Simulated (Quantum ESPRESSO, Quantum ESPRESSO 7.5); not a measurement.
**KMgF3, cubic perovskite type, strained in the (001) plane: a series in biaxial strain in the plane**

Wanted: a table for KMgF3, cubic perovskite type, strained in the (001) plane against biaxial strain in the plane, and what can be fitted to it.

Program: Quantum ESPRESSO 7.5. Level of theory: plane-wave DFT, PBE, GBRV ultrasoft pseudopotentials. Results are calculated unless marked as measured.

### Step 1. The starting structure

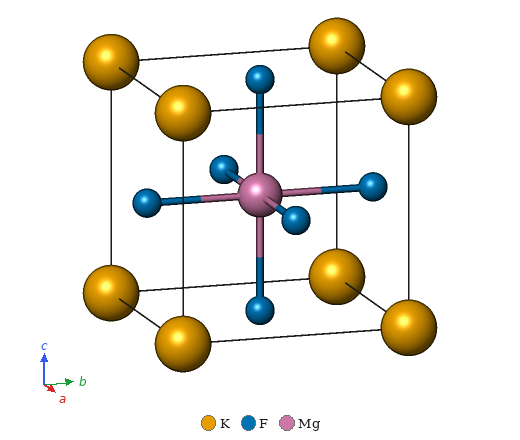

The starting structure, seen from the side, with the c axis up (potassium orange, fluorine blue, magnesium pink). Some periodic images of atoms are drawn too.

Set-up: The cubic cell is relaxed first; each member is held at its strain in the plane while the axis along [001] relaxes. pwcond (ikind = 0) gives the complex bands along [001] at three points across. Fixed occupations.

Members -2, -1, 0, 1 and 2 took the same steps and show in the table alone.

### Step 2. Relaxing cell and ions of the reference

The bulk crystal is relaxed in cell and atoms; the members are built on its lattice constants.

Input file ref.vc.in:

```
&control
  prefix = 'ref.vc'
  outdir = './out'
  pseudo_dir = './pseudo'
  nstep = 40
  forc_conv_thr = 0.001
  calculation = 'vc-relax'
/
&system
  ibrav = 0
  nat = 5
  ntyp = 3
  ecutwfc = 50
  ecutrho = 250
  occupations = 'fixed'
/
&electrons
  conv_thr = 1e-10
  mixing_beta = 0.6
  electron_maxstep = 120
/
&ions
/
&cell
  press_conv_thr = 0.2
/
ATOMIC_SPECIES
  K   39.0983  k_pbe_v1.4.uspp.F.UPF
  F   18.9984  f_pbe_v1.4.uspp.F.UPF
  Mg  24.3050  mg_pbe_v1.4.uspp.F.UPF
CELL_PARAMETERS angstrom
  4.05000000000000 0.00000000000000 0.00000000000000
  0.00000000000000 4.05000000000000 0.00000000000000
  0.00000000000000 0.00000000000000 4.05000000000000
ATOMIC_POSITIONS crystal
  K   0.000000000000 0.000000000000 0.000000000000
  F   0.500000000000 0.500000000000 0.000000000000
  Mg  0.500000000000 0.500000000000 0.500000000000
  F   0.500000000000 0.000000000000 0.500000000000
  F   0.000000000000 0.500000000000 0.500000000000
K_POINTS automatic
  6 6 6 0 0 0
```

On the command line:

```
$ OMP_NUM_THREADS=1 mpirun -n 4 pw.x -nk 4 -in ref.vc.in > ref.vc.out
```

The program printed:

```text
Program PWSCF v.7.5 starts
[citation notice left out]

     Parallel version (MPI & OpenMP), running on       4 processor cores
     Number of MPI processes:                 4
     Threads/MPI process:                     1

     MPI processes distributed on     1 nodes
[...]
Current dimensions of program PWSCF are:
     Max number of different atomic species (ntypx) = 10
     Max number of k-points (npk) =  40000
     Max angular momentum in pseudopotentials (lmaxx) =  4
     Message from routine setup:
     using ibrav=0 with symmetry is DISCOURAGED, use correct ibrav instead

     K-points division:     npool     =       4
     Subspace diagonalization in iterative solution of the eigenvalue problem:
     a serial algorithm will be used

     G-vector sticks info
     --------------------
     sticks:   dense  smooth     PW     G-vecs:    dense   smooth      PW
     Sum        1177     941    285                29855    21367    3575

     Using Slab Decomposition

     bravais-lattice index     =            0
     lattice parameter (alat)  =       7.6534  a.u.
     unit-cell volume          =     448.2927 (a.u.)^3
     number of atoms/cell      =            5
     number of atomic types    =            3
     number of electrons       =        40.00
     number of Kohn-Sham states=           20
     kinetic-energy cutoff     =      50.0000  Ry
     charge density cutoff     =     250.0000  Ry
     scf convergence threshold =      1.0E-10
     mixing beta               =       0.6000
     number of iterations used =            8  plain     mixing
     energy convergence thresh.=      1.0E-04
     force convergence thresh. =      1.0E-03
     press convergence thresh. =      2.0E-01
     Exchange-correlation=  SLA  PW   PBX  PBC
                           (   1   4   3   4   0   0   0)
     nstep                     =           40

     celldm(1)=   7.653391  celldm(2)=   0.000000  celldm(3)=   0.000000
     celldm(4)=   0.000000  celldm(5)=   0.000000  celldm(6)=   0.000000

     crystal axes: (cart. coord. in units of alat)
               a(1) = (   1.000000   0.000000   0.000000 )
               a(2) = (   0.000000   1.000000   0.000000 )
               a(3) = (   0.000000   0.000000   1.000000 )

     reciprocal axes: (cart. coord. in units 2 pi/alat)
               b(1) = (  1.000000  0.000000  0.000000 )
               b(2) = (  0.000000  1.000000  0.000000 )
               b(3) = (  0.000000  0.000000  1.000000 )

     PseudoPot. # 1 for K  read from file:
     ./pseudo/k_pbe_v1.4.uspp.F.UPF
     Pseudo is Ultrasoft + core correction, Zval =  9.0
     Generated by new atomic code, or converted to UPF format
     Using radial grid of  841 points,  6 beta functions with:
                l(1) =   0
                l(2) =   0
                l(3) =   1
                l(4) =   1
                l(5) =   2
                l(6) =   2
     Q(r) pseudized with  6 coefficients,  rinner =    1.500   1.500   1.500
                                                       1.500   1.500

     PseudoPot. # 2 for F  read from file:
     ./pseudo/f_pbe_v1.4.uspp.F.UPF
     Pseudo is Ultrasoft, Zval =  7.0
     Generated by new atomic code, or converted to UPF format
     Using radial grid of  799 points,  4 beta functions with:
                l(1) =   0
                l(2) =   0
                l(3) =   1
                l(4) =   1
     Q(r) pseudized with  8 coefficients,  rinner =    0.950   0.950   0.950

     PseudoPot. # 3 for Mg read from file:
     ./pseudo/mg_pbe_v1.4.uspp.F.UPF
     Pseudo is Ultrasoft, Zval = 10.0
     Generated by new atomic code, or converted to UPF format
     Using radial grid of  821 points,  7 beta functions with:
                l(1) =   0
                l(2) =   0
                l(3) =   0
                l(4) =   1
                l(5) =   1
                l(6) =   2
                l(7) =   2
     Q(r) pseudized with  8 coefficients,  rinner =    1.200   1.200   1.200
                                                       1.200   1.200

     atomic species   valence    mass     pseudopotential
     K                 9.00    39.09830     K ( 1.00)
     F                 7.00    18.99840     F ( 1.00)
     Mg               10.00    24.30500     Mg( 1.00)

     48 Sym. Ops., with inversion, found

   Cartesian axes

     site n.     atom                  positions (alat units)
         1        K      tau(   1) = (   0.0000000   0.0000000   0.0000000  )
         2        F      tau(   2) = (   0.5000000   0.5000000   0.0000000  )
         3        Mg     tau(   3) = (   0.5000000   0.5000000   0.5000000  )
         4        F      tau(   4) = (   0.5000000   0.0000000   0.5000000  )
         5        F      tau(   5) = (   0.0000000   0.5000000   0.5000000  )

     number of k points=    20
                       cart. coord. in units 2pi/alat
        k(    1) = (   0.0000000   0.0000000   0.0000000), wk =   0.0092593
        k(    2) = (   0.0000000   0.0000000   0.1666667), wk =   0.0555556
        k(    3) = (   0.0000000   0.0000000   0.3333333), wk =   0.0555556
        k(    4) = (   0.0000000   0.0000000  -0.5000000), wk =   0.0277778
        k(    5) = (   0.0000000   0.1666667   0.1666667), wk =   0.1111111
        k(    6) = (   0.0000000   0.1666667   0.3333333), wk =   0.2222222
        k(    7) = (   0.0000000   0.1666667  -0.5000000), wk =   0.1111111
        k(    8) = (   0.0000000   0.3333333   0.3333333), wk =   0.1111111
        k(    9) = (   0.0000000   0.3333333  -0.5000000), wk =   0.1111111
        k(   10) = (   0.0000000  -0.5000000  -0.5000000), wk =   0.0277778
[...]
k(   20) = (  -0.5000000  -0.5000000  -0.5000000), wk =   0.0092593

     Dense  grid:    29855 G-vectors     FFT dimensions: (  40,  40,  40)

     Smooth grid:    21367 G-vectors     FFT dimensions: (  36,  36,  36)

     Estimated max dynamical RAM per process >      61.34 MB

     Estimated total dynamical RAM >     223.48 MB

     Initial potential from superposition of free atoms

     starting charge      39.1964, renormalised to      40.0000
     Starting wfcs are   25 randomized atomic wfcs

     total cpu time spent up to now is        1.2 secs

     per-process dynamical memory:    40.1 Mb

     Self-consistent Calculation

     iteration #  1     ecut=    50.00 Ry     beta= 0.60
     Davidson diagonalization with overlap
     ethr =  1.00E-02,  avg # of iterations =  2.0

     Threshold (ethr) on eigenvalues was too large:
     Diagonalizing with lowered threshold

     Davidson diagonalization with overlap
     ethr =  9.31E-04,  avg # of iterations =  1.8

[...]
K                0.0000000000        0.0000000000        0.0000000000
F                0.5000000000        0.5000000000        0.0000000000
Mg               0.5000000000        0.5000000000        0.5000000000
F                0.5000000000        0.0000000000        0.5000000000
F                0.0000000000        0.5000000000        0.5000000000

[...]
NEW-OLD atomic charge density approx. for the potential
     New effective cutoffs (rho, wfc):  249.07   49.93

     total cpu time spent up to now is       12.2 secs

     per-process dynamical memory:    73.1 Mb

     Self-consistent Calculation

     iteration #  1     ecut=    50.00 Ry     beta= 0.60
     Davidson diagonalization with overlap
     ethr =  1.00E-06,  avg # of iterations =  2.0

     Threshold (ethr) on eigenvalues was too large:
     Diagonalizing with lowered threshold

     Davidson diagonalization with overlap
     ethr =  4.01E-10,  avg # of iterations =  4.9

     total cpu time spent up to now is       13.3 secs

     total energy              =    -328.89709713 Ry
     estimated scf accuracy    <       0.00000008 Ry

[...]
iteration #  6     ecut=    50.00 Ry     beta= 0.60
[...]
End of self-consistent calculation

[...]
highest occupied level (ev):     2.3223

!    total energy              =    -328.89709715 Ry
     estimated scf accuracy    <          1.7E-13 Ry

     The total energy is the sum of the following terms:
     one-electron contribution =    -187.30406833 Ry
     hartree contribution      =     109.61392212 Ry
     xc contribution           =     -54.45591705 Ry
     ewald contribution        =    -196.75103388 Ry

     convergence has been achieved in   6 iterations

     Forces acting on atoms (cartesian axes, Ry/au):

     atom    1 type  1   force =     0.00000000    0.00000000    0.00000000
     atom    2 type  2   force =     0.00000000    0.00000000    0.00000000
     atom    3 type  3   force =     0.00000000    0.00000000    0.00000000
     atom    4 type  2   force =     0.00000000    0.00000000    0.00000000
     atom    5 type  2   force =     0.00000000    0.00000000    0.00000000

     Total force =     0.000000     Total SCF correction =     0.000000

     Computing stress (Cartesian axis) and pressure

          total   stress  (Ry/bohr**3)                   (kbar)     P=        0.50
   0.00000342   0.00000000   0.00000000            0.50        0.00        0.00
   0.00000000   0.00000342   0.00000000            0.00        0.50        0.00
   0.00000000   0.00000000   0.00000342            0.00        0.00        0.50

     Energy error            =      2.4E-06 Ry
     Gradient error          =      0.0E+00 Ry/Bohr
     Cell gradient error     =      5.0E-01 kbar

     number of scf cycles    =   3
     number of bfgs steps    =   2

     enthalpy           old  =    -328.8970947552 Ry
     enthalpy           new  =    -328.8970971492 Ry

     CASE: enthalpy          _new < enthalpy          _old

     new trust radius        =       0.0010770844 bohr
     new conv_thr            =            1.0E-12 Ry

     new unit-cell volume =    449.45336 a.u.^3 (    66.60212 Ang^3 )
     density =      3.00180 g/cm^3

CELL_PARAMETERS (angstrom)
   4.053492215   0.000000000   0.000000000
   0.000000000   4.053492215   0.000000000
   0.000000000   0.000000000   4.053492215

ATOMIC_POSITIONS (crystal)
K                0.0000000000        0.0000000000        0.0000000000
F                0.5000000000        0.5000000000        0.0000000000
Mg               0.5000000000        0.5000000000        0.5000000000
F                0.5000000000        0.0000000000        0.5000000000
F                0.0000000000        0.5000000000        0.5000000000

[...]
NEW-OLD atomic charge density approx. for the potential
     New effective cutoffs (rho, wfc):  248.95   49.90

     total cpu time spent up to now is       16.4 secs

     per-process dynamical memory:    73.1 Mb

[...]
!    total energy              =    -328.89709773 Ry
[...]
Total force =     0.000000     Total SCF correction =     0.000000
[...]
Self-consistent Calculation

     iteration #  1     ecut=    50.00 Ry     beta= 0.60
     Davidson diagonalization with overlap
     ethr =  1.00E-06,  avg # of iterations = 11.2

     total cpu time spent up to now is       22.3 secs

     total energy              =    -328.80448726 Ry
     estimated scf accuracy    <       0.30721126 Ry

[...]
iteration # 10     ecut=    50.00 Ry     beta= 0.60
[...]
End of self-consistent calculation

          k = 0.0000 0.0000 0.0000 (  2721 PWs)   bands (ev):

   -68.7258 -35.5025 -35.5025 -35.5025 -23.4388 -17.6666 -17.0808 -17.0808
    -6.9210  -6.9210  -6.9210   0.0176   0.0176   0.0176   1.7387   1.7387
     1.7387   1.9969   1.9969   1.9969

          k = 0.0000 0.0000 0.1665 (  2677 PWs)   bands (ev):

   -68.7258 -35.5038 -35.5024 -35.5024 -23.4336 -17.6369 -17.1106 -17.0790
    -6.9207  -6.9101  -6.9101   0.0380   0.0502   0.0502   1.6821   1.6871
     1.6871   1.7564   1.9493   1.9493

          k = 0.0000 0.0000 0.3330 (  2693 PWs)   bands (ev):

   -68.7258 -35.5065 -35.5024 -35.5024 -23.4231 -17.5660 -17.1817 -17.0755
    -6.9200  -6.8882  -6.8882   0.1216   0.1216   0.1293   1.2594   1.5725
     1.5735   1.5735   1.8600   1.8600

          k = 0.0000 0.0000-0.4996 (  2730 PWs)   bands (ev):

   -68.7258 -35.5079 -35.5024 -35.5024 -23.4178 -17.5192 -17.2286 -17.0738
    -6.9197  -6.8772  -6.8772   0.1613   0.1613   0.2338   0.9659   1.5112
     1.5112   1.5193   1.8177   1.8177

          k = 0.0000 0.1665 0.1665 (  2690 PWs)   bands (ev):

   -68.7258 -35.5038 -35.5038 -35.5024 -23.4287 -17.6063 -17.1224 -17.0937
    -6.9368  -6.8997  -6.8971  -0.1437   0.0904   0.2857   1.3930   1.6313
     1.6402   1.7682   1.8908   1.9768

          k = 0.0000 0.1665 0.3330 (  2688 PWs)   bands (ev):

   -68.7258 -35.5065 -35.5037 -35.5023 -23.4189 -17.5324 -17.1851 -17.0965
    -6.9425  -6.8976  -6.8785  -0.2225   0.1804   0.5138   0.9827   1.4527
     1.5345   1.7630   1.7778   1.9378

[...]
highest occupied level (ev):     2.3155

!    total energy              =    -328.89710141 Ry
     estimated scf accuracy    <          4.2E-13 Ry

     The total energy is the sum of the following terms:
     one-electron contribution =    -187.38354105 Ry
     hartree contribution      =     109.64229231 Ry
     xc contribution           =     -54.45480494 Ry
     ewald contribution        =    -196.70104774 Ry

     convergence has been achieved in  10 iterations

     Forces acting on atoms (cartesian axes, Ry/au):

     atom    1 type  1   force =     0.00000000    0.00000000    0.00000000
     atom    2 type  2   force =     0.00000000    0.00000000    0.00000000
     atom    3 type  3   force =     0.00000000    0.00000000    0.00000000
     atom    4 type  2   force =     0.00000000    0.00000000    0.00000000
     atom    5 type  2   force =     0.00000000    0.00000000    0.00000000

     Total force =     0.000000     Total SCF correction =     0.000000

     Computing stress (Cartesian axis) and pressure

          total   stress  (Ry/bohr**3)                   (kbar)     P=        0.00
   0.00000001   0.00000000   0.00000000            0.00        0.00        0.00
   0.00000000   0.00000001   0.00000000            0.00        0.00        0.00
   0.00000000   0.00000000   0.00000001            0.00        0.00        0.00

[...]
=------------------------------------------------------------------------------=
   JOB DONE.
=------------------------------------------------------------------------------=
```

Wall time 28 s (4 MPI ranks of Arm Neoverse V1, shared host); peak memory 0.43 GiB.

Little changed from the start: no atom moved by 0.005 Å and no cell edge by 0.1 %.

 The last row is no step: it is a fresh SCF in the final cell with a new plane-wave basis, -0 meV from the row before.

This step gave:

| Item | Value |
| --- | --- |
| free energy | -4474.8730 eV |
| valence top, on the run's zero | 2.316 eV |

(Part 1 of 6 ends here.)

[Logs are printed without paths, hosts, clocks, repeated set-up lines and the standing remarks that a program may print on its own settings, such as how far it seeks lower states.]

[Hosts, paths, dates, database ids (printed as entryN), source tags and the programs' standing remarks are cut or masked in the printed files.]

[Maps of the electrostatic potential energy from the unnamed code leave out the sawtooth potential of an applied field or a dipole correction, so their vacuum need not be flat; planar profiles and work functions include it.]
